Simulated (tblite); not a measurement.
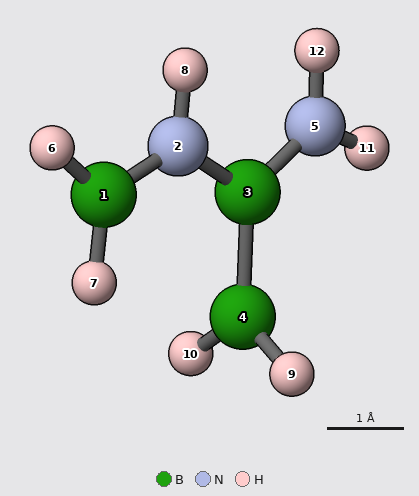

Figure 1. The structure (ball-and-stick view, seen at a tilt; atoms are numbered from 1 in the order of the input). Bond lengths as drawn: B–B 1.66 Å, B–H 1.17 to 1.18 Å, B–N 1.39 to 1.45 Å and H–N 1.00 to 1.01 Å.

## Polarizability calculation, with input and output: B3N2H7

- system: B3N2H7, SMILES BNB(B)N
- method: GFN2-xTB, R-SCC (tblite 0.8.0)

The geometry comes from this level: GFN2-xTB.

### The input (xtb_job.py)
```python
import json
import numpy as np
from tblite.interface import Calculator
from tblite.library import ffi
from tblite.interface import symbols_to_numbers

geometry = """
B     -0.848690     0.459330     1.740160
N     -0.506980     0.805160     0.436980
B      0.202870    -0.011670    -0.528390
B      0.703310    -1.537010    -0.090400
N      0.415880     0.568310    -1.785960
H     -1.429760     1.222730     2.418660
H     -0.543680    -0.603150     2.135160
H     -0.778580     1.724950     0.111370
H      1.760460    -1.742940     0.373340
H      0.031360    -2.487610    -0.235050
H      0.889700     0.107670    -2.541960
H      0.104100     1.494240    -2.033920
"""
lines = [l.split() for l in geometry.strip().splitlines()]
symbols = [l[0] for l in lines]
numbers = np.array(symbols_to_numbers(symbols))
positions = np.array([l[1:4] for l in lines], float) / 0.5291772

def dipole(field):
    calculator = Calculator("GFN2-xTB", numbers, positions, charge=0, uhf=0)
    calculator.set("verbosity", 0)
    calculator.set("accuracy", 0.1)
    calculator.add("electric-field", ffi.new("double[3]", list(field)))
    return calculator.singlepoint()

F = 0.0001  # field step, atomic units
res = dipole([0.0, 0.0, 0.0])
alpha = np.array([(dipole(F * v).get('dipole') - dipole(-F * v).get('dipole')) / (2 * F) for v in np.eye(3)])
print(f"E = {res.get('energy'):.8f} Eh")
print("polarizability tensor (bohr^3)")
for row in alpha:
    print("".join(f"{v:12.4f}" for v in row))
w = np.linalg.eigvalsh((alpha + alpha.T) / 2)
print("principal values", np.round(w, 3), " isotropic %.3f" % w.mean())
out = {k: np.asarray(res.get(k)).tolist() for k in ("energy", "gradient", "charges", "dipole", "orbital-energies", "orbital-occupations")}
out.update(symbols=symbols, positions=(positions * 0.529177210903).tolist(), alpha=alpha.tolist())
json.dump(out, open("results.json", "w"))
```

Run as:
```bash
python xtb_job.py
```

### The program's output
```
E = -13.16140626 Eh
polarizability tensor (bohr^3)
     26.4181     -5.5291    -10.8193
     -5.5540     34.3223     -1.6153
    -10.7828     -1.6032     51.2277
principal values [20.054 36.634 55.281]  isotropic 37.323
```

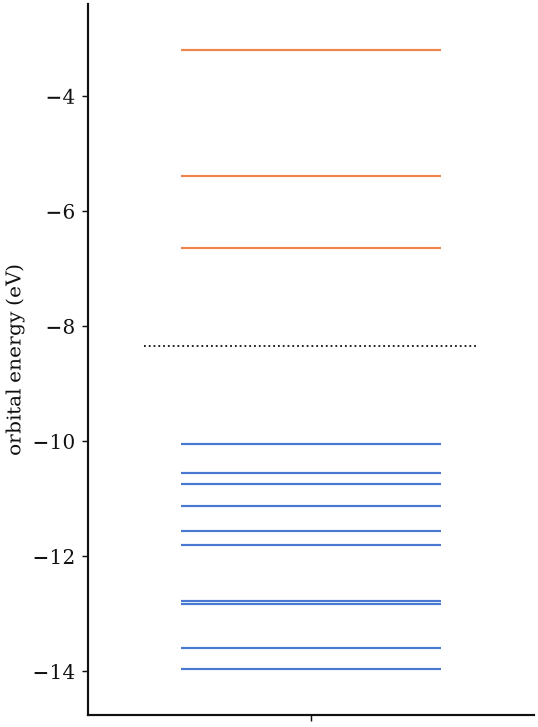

Figure 2. Orbital energies near the frontier; the dotted line parts filled from empty levels, and levels within 0.02 eV of each other stand side by side. Highest filled −10.05 eV, lowest empty −6.65 eV, 3.40 eV apart.

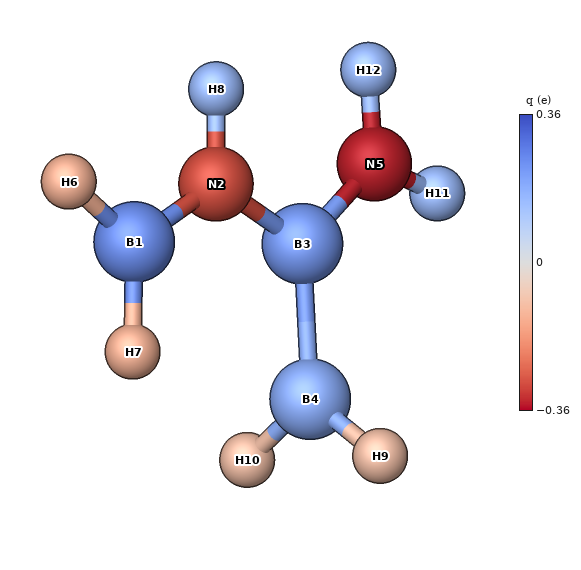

Figure 3. Mulliken charges, as the colour of each atom (ball-and-stick view, seen at a tilt; atoms are numbered from 1 in the order of the input). By element: B +0.18 to +0.24, N −0.34 to −0.29 and H −0.13 to +0.15 e.

### Summary

```json
{"quantity": "outcome", "value": "converged"}
{"quantity": "total energy", "value": "−13.161406 hartree"}
{"quantity": "basis functions", "value": "27"}
{"quantity": "largest force", "value": "0.024 eV/Å"}
{"quantity": "HOMO", "value": "−10.05 eV"}
{"quantity": "LUMO", "value": "−6.65 eV"}
{"quantity": "dipole moment", "value": "3.21 D"}
{"quantity": "hardware", "value": "1 thread of Intel Xeon @ 2.70GHz, 189 GiB of memory available, shared host"}
{"quantity": "peak memory", "value": "0.067 GiB"}
```

Settings chosen away from the usual ones: displacement.

Run time: the tblite run behind this (12 atoms in its input) took 0.18 s of wall time on one thread of Intel Xeon at 2.7 GHz. The machine was shared with other jobs, which can slow a run.
